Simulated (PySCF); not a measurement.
# Atomic calculation, with input and output: Ni²⁺

System: Ni²⁺, configuration 1s2 2s2 2p6 3s2 3p6 3d8, multiplicity 3.
Method: unrestricted LDA, def2-QZVPPD, non-relativistic, point nucleus (PySCF).

### Input
```python
from pyscf import gto, scf, dft, mp, cc
import basis_set_exchange as bse
mol = gto.M(atom="Ni 0 0 0", charge=2, spin=2, symmetry="D2h",
            basis=gto.basis.parse(bse.get_basis("def2-QZVPPD", elements=["Ni"], fmt="nwchem")))
mf = dft.UKS(mol, xc="LDA,VWN")
mf.irrep_nelec = {'Ag': (5, 3), 'B1g': (1, 1), 'B2g': (1, 1), 'B3g': (1, 1), 'B1u': (2, 2), 'B2u': (2, 2), 'B3u': (2, 2)}
mf.kernel()
```

The script is an equivalent of what the driver set up; the driver started from orbitals of its own, so the log can be shorter than this script's would be, and it computed the properties (radii, ⟨L²⟩, response) afterwards. It held the occupations shell by shell, which the script's counts by irreducible representation don't always enforce.

Hardware: 1 CPU thread, shared host.

### The program's output (extracts)
```
damping factor = 0
level_shift factor = 0
DIIS = <class 'pyscf.scf.diis.CDIIS'>
diis_start_cycle = 1
diis_space = 10
diis_damp = 0
SCF conv_tol = 1e-09
SCF conv_tol_grad = None
number electrons alpha = 14  beta = 12
XC functionals = LDA,VWN
    P. A. M. Dirac.,  Math. Proc. Cambridge Philos. Soc. 26, 376 (1930)
    F. Bloch.,  Z. Phys. 57, 545 (1929)
    S. H. Vosko, L. Wilk, and M. Nusair.,  Can. J. Phys. 58, 1200 (1980)
cycle= 1 E= -1504.6224252749  delta_E= -0.0158  |g|= 0.209  |ddm|= 0.164
cycle= 2 E= -1504.60958581773  delta_E= 0.0128  |g|= 0.362  |ddm|= 0.153
cycle= 3 E= -1504.62933027504  delta_E= -0.0197  |g|= 0.00623  |ddm|= 0.0958
cycle= 4 E= -1504.62933814768  delta_E= -7.87e-06  |g|= 0.00139  |ddm|= 0.00235
cycle= 5 E= -1504.62933847717  delta_E= -3.29e-07  |g|= 1.62e-05  |ddm|= 0.000382
cycle= 6 E= -1504.62933847725  delta_E= -8.57e-11  |g|= 2.63e-06  |ddm|= 1.14e-05
converged SCF energy = -1504.62933847725  <S^2> = 2.0008672  2S+1 = 3.0005781
```

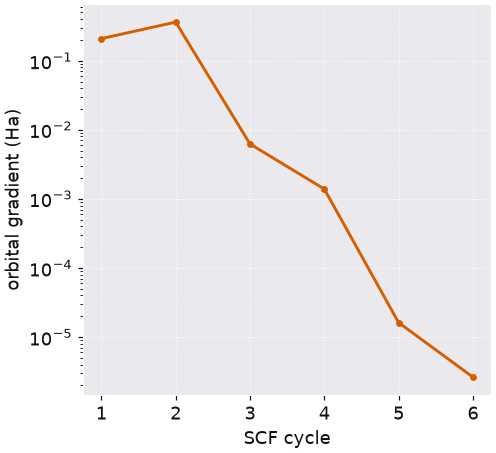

Figure 1. Convergence: orbital gradient against the SCF cycle. The residual falls almost steadily, with no more than small rises or pauses. It goes from 0.21 to 2.6×10⁻⁶ in 6 steps.

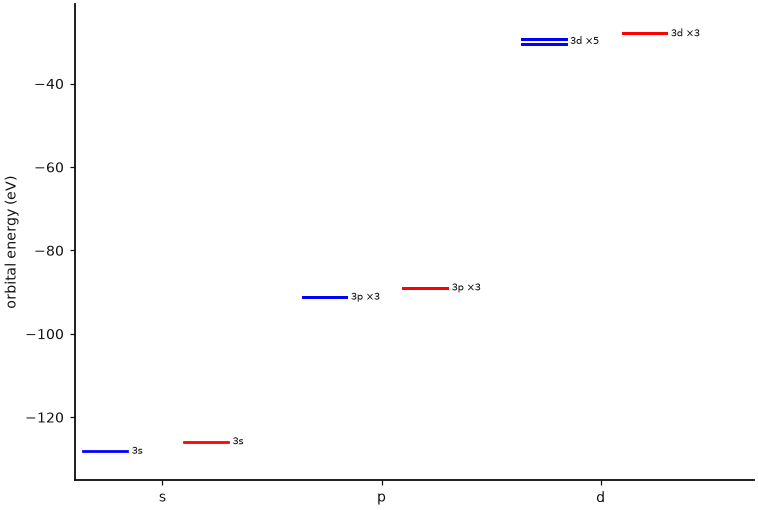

Figure 2. Orbital energies of the mean field, from the top down to −128.1 eV, by angular momentum, α spin at the left of each column and β at the right; ×n counts the orbitals under one label. The highest filled orbital is 3d β at −27.9 eV, the lowest empty one d β at −27.4 eV.

### Results in brief

- outcome: converged
- total energy: −1504.6293 hartree
- kinetic energy: 1501.3024 hartree
- ⟨S²⟩: 2.001
- ⟨L²⟩: 12.01
- SCF iterations: 6
- CPU time: 2.2 s (integrals apart)
